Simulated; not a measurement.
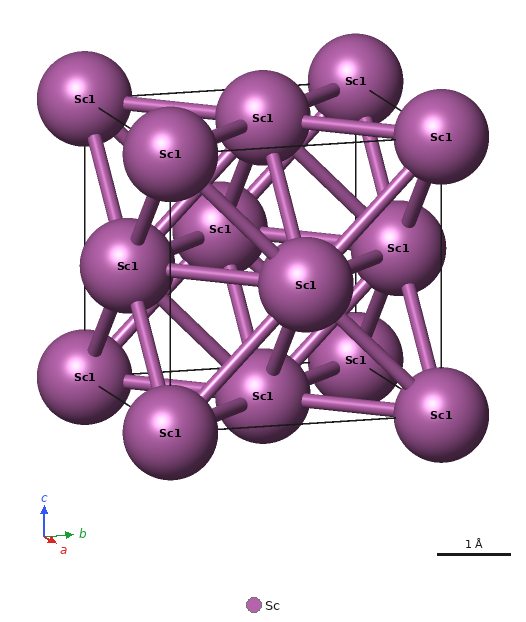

**Figure 1.** The structure as given in the input (ball-and-stick view of the cell 4 times as large as that of the calculation, set on its symmetry axes, seen slightly off an axis; atoms are numbered from 1 in the order of the input). An atom can appear more than once, as a periodic image. Near neighbours in the periodic cell (some may lie outside the picture): Sc has 12 Sc at 2.78 Å.

# Run report: Sc, single-point calculation

System: Sc (Fm-3m, 1 atom in the cell).
Method: DFT, PBE, PAW with the program's default frozen-core files, scalar-relativistic, no spin polarisation.

Its volume is 0.62 times that of the source entry. It belongs to a series of runs on one base structure; here: volume scaled by 0.618, to set the pressure. Figures and captions count atoms from 1; the log counts them from 0 in places.

### Input
```yaml
crystal:
  lattice:
    - [0.0, 1.9679530456, 1.9679530456]
    - [1.9679530456, 0.0, 1.9679530456]
    - [1.9679530456, 1.9679530456, 0.0]
  atoms:
    - { symbol: Sc, position: [0.0, 0.0, 0.0] }
kpoints:
  mp_grid: { grid: [17, 17, 17] }
scf:
  occupations: { method: fermi_dirac, width: 0.05 }
hamiltonian:
  xc: pbe
  pseudopotentials: { kind: paw }
output:
  forces: true
  stress: true
  eigenvalues: true
```

Command:
```bash
dft run input.yaml --threads 1 --pin off --max-ram 3584MiB --backend cpu --events-out ev --progress --plain --runs-dir out
```

### What the program printed
```
Engine: dft, x86_64-unknown-linux-gnu
Pseudopotentials: kind: paw
Pseudopotential: Sc, paw, valence charge 11, recommended cutoff 420 eV (normal), Sc.paw
Functional definition: PBE
  parameter kappa = 0.804
  parameter beta = 0.06672455060314922
  exchange = pbe_x(kappa = kappa, mu = beta*pi^2/3)
  correlation = pbe_c(beta = beta)
Crystal: 1 atoms, lattice volume = 15.243 Å³
Basis set: ecut = 420 eV, 307 PW (Γ), exchange–correlation on 40×40×40 points (8 copies of the dense FFT grid, shifted against one another)
Bands: 10, of which v1, the nominal top of the filled ones, is band 6 counted from 1 (5 counted from 0)
Symmetry: 48 space group operations
Space group: Fm-3m (ITA 225), of the structure as read, at distance tolerance 2.5e-5 Å
k-points: 165 of 4913
Non-local potential: Sc, projectors of the file, l = 0: 3, l = 1: 2, l = 2: 3, l = 3: 1
PAW form: soft (Blöchl's): semilocal exchange-correlation on the pseudo side does not see the compensation charge
PAW one-centre angular grid: Sc, 590 points (default); XC on 64 Gauss nodes
Initial density: superposition of atomic densities (neutral atoms: chi_scale 0, normalization atom), corrected by the library's trained network
Initial wavefunctions: pseudopotential atomic-orbital guess
Functional: x = pbe(κ = 0.804, μ = 0.2195149727645171), c = pbe(β = 0.06672455060314922)
SCF iter   1: F=—  HF=-2134.681868 eV  |F-HF|=—  |Δ(HF+E_count)|=         —  Δρ=4.82e-3  dr2=2.87e-3  ethr=1.77e-3  ⟨swp⟩=4.2  Hψ=8458  notcnv=0
preconditioner: auto → none  [metal: Δε(μ)=0.093 eV  Ē_g=22.531 eV  σ=0.050 eV  W_gap=0.41  n_scr=0 (ndim 8)  ℏωp=28.5 eV  f_vac=0.000  D(μ)=0.85/eV (n_scr^D=8)]
SCF iter   2: F=—  HF=-2134.681196 eV  |F-HF|=—  |Δ(HF+E_count)|=   6.72e-4  Δρ=1.76e-3  dr2=1.73e-4  ethr=2.61e-5  ⟨swp⟩=2.5  Hψ=3908  notcnv=0  defer=13
SCF iter   3: F=—  HF=-2134.681286 eV  |F-HF|=—  |Δ(HF+E_count)|=   9.04e-5  Δρ=6.19e-4  dr2=2.46e-5  ethr=1.57e-6  ⟨swp⟩=1.0  Hψ=1637  notcnv=0  defer=13
SCF iter   4: F=—  HF=-2134.681298 eV  |F-HF|=—  |Δ(HF+E_count)|=   1.21e-5  Δρ=1.97e-5  dr2=1.61e-8  ethr=2.23e-7  ⟨swp⟩=1.5  Hψ=1802  notcnv=0  defer=13
iter 5 did not close the SCF: its close was put off for the readings that it lacked (scf_convergence_deferred on its scf_iter line)
SCF iter   5: F=-2134.681298 eV  HF=-2134.681298 eV  |F-HF|=1.34e-10  |Δ(HF+E_count)|=   4.76e-8  Δρ=3.69e-6  dr2=5.59e-10  ethr=1.47e-10  ⟨swp⟩=2.0  Hψ=2558  notcnv=0  defer=13
SCF iter   6: F=-2134.681298 eV  HF=-2134.681298 eV  |F-HF|=1.36e-12  |Δ(HF+E_count)|=  2.31e-10  Δρ=2.07e-7  dr2=1.52e-12  ethr=5.08e-12  ⟨swp⟩=1.7  Hψ=4997  notcnv=0
SCF 1 converged in 6 iterations: F = -2134.681298 eV  dr2 = 1.52e-12
  greatest PAW one-centre occupation: 0.998 electrons in one spin orbital (limit 2), on the Sc atom at site 0 (counted from 0), in its partial waves of l = 0
```

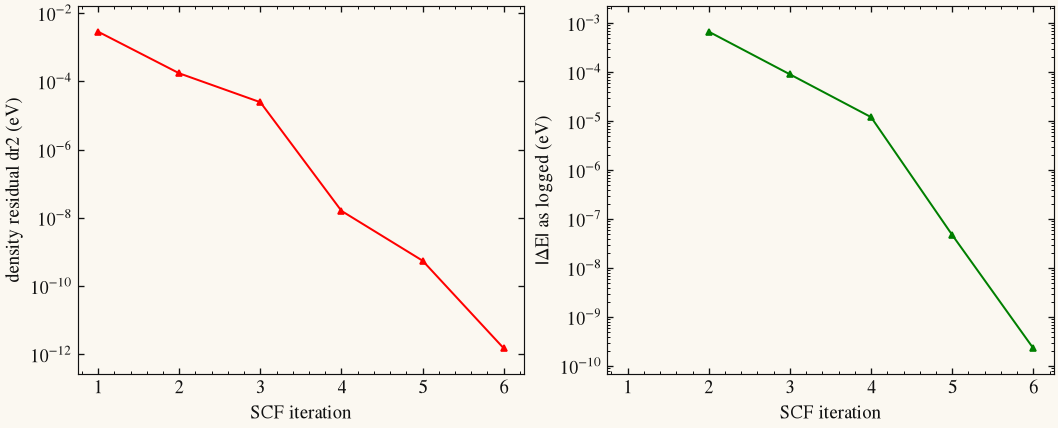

**Figure 2.** Convergence of the self-consistent field: density residual dr2 and size of the energy change against the SCF iteration. The residual falls at every step.

```
SCF converged after 6 iterations
Free energy (F): -2134.681298 eV
Harris-Foulkes:  -2134.681298 eV  (|F-HF|=1.36e-12)
Internal energy: -2134.673890 eV  (E = F + TS)
E sigma→0 (E₀):  -2134.677594 eV
Entropy (-TS):   -0.007408 eV (-7.408 meV/atom)
Fermi energy:    16.035310 eV
--- Per-component energies (eV) ---
  E_band       = -85.353825
  E_kinetic    = 271.028430
  E_local      = -635.752030  (includes V_loc(G=0)·N_el)
  E_nonlocal   = 87.700028
  E_hartree    = 222.164808
  E_xc         = -107.339326
  E_vxc        = -133.297681  (∫ρ·V_xc dr)
  E_paw        = -957.656501  (= ΣΔE_a)
  E_vpaw       = -119.362189  (= ΣTr[D̂ρ^β])
  E_aug_tail   = 0.000009  (compensation charges beyond the density's cutoff)
  E_ewald      = -1014.819309
  E_smearing   = -0.007408  (= −TS)
  E_closure    = 0.000000  (closes the sum)
  Σ components = -2134.681298   (vs F -2134.681298, Δ=0.00e0)
--- Forces (eV/Å), atoms counted from 1 ---
  atom   1  Sc    -0.00000000     0.00000000     0.00000000
  max |Σ_I F_I| component: 4.72e-32 eV/Å
--- Stress (GPa, compression-positive) ---
       51.327404       0.000000      -0.000000
        0.000000      51.327404      -0.000000
        0.000000       0.000000      51.327404
  P = ⅓ Tr σ = 51.3274 GPa (513.274 kbar)
--- Band table (eV; the first three rows and the last of 165) ---
  k-point 0: bands = ["-32.4089", "-10.1056", "-10.1056", "-10.1056", "10.5626", "18.2086", "18.2086", "18.2086", "20.7265", "20.7265"]
  k-point 1: bands = ["-32.3958", "-10.1707", "-10.1128", "-10.1128", "10.7045", "18.0908", "18.2679", "18.2679", "20.6745", "20.6745"]
  k-point 2: bands = ["-32.3580", "-10.3547", "-10.1333", "-10.1333", "11.1111", "17.7849", "18.4181", "18.4181", "20.5599", "20.5599"]
  k-point 164: bands = ["-31.8754", "-11.2947", "-11.1826", "-10.7310", "14.6871", "16.3571", "16.7796", "19.9665", "22.7806", "27.0785"]
```

### Results in brief

| quantity | value |
| --- | --- |
| outcome | converged |
| space group (tolerance 0.01 Å) | Fm-3m (225) |
| electrons treated | 11 |
| free energy | −2134.6813 eV |
| Fermi energy | 16.035 eV |
| pressure | 51.33 GPa |
| largest force (length of the vector) | under 0.001 eV/Å |
| hardware | 1 thread of AMD EPYC (Zen 3), 192 GiB of memory available, shared host |
| wall time | 1.5 s |
| peak memory | 0.35 GiB |

The cell is under a pressure of 51 GPa at this level, so it is not at its equilibrium volume.
